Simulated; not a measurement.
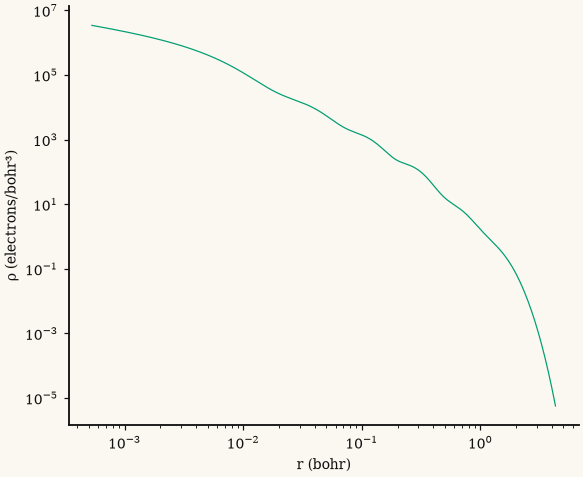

The Am⁶⁺ ion in the configuration [Rn] 5f3 (open shells shared over both j by 2j + 1). The calculation used the in-house radial solver at this level: Dirac Kohn-Sham, PBEsol, spin-unpolarised, spherical densities, point nucleus.

The plot shows the electron density ρ(r) on a logarithmic scale.

What does the plot show?

The density falls from 3.5×10⁶ electrons/bohr³ at the inner end (r = 0.00053 bohr) to 0.001 at r = 3.09 bohr, a common measure of the size of an atom or ion. The steps in the slope mark the shells; the radial density has its minima at 0.017, 0.071 and 0.20 bohr.

Time and hardware: the run behind this needed 0.22 s (wall time) on one thread (processor not recorded).
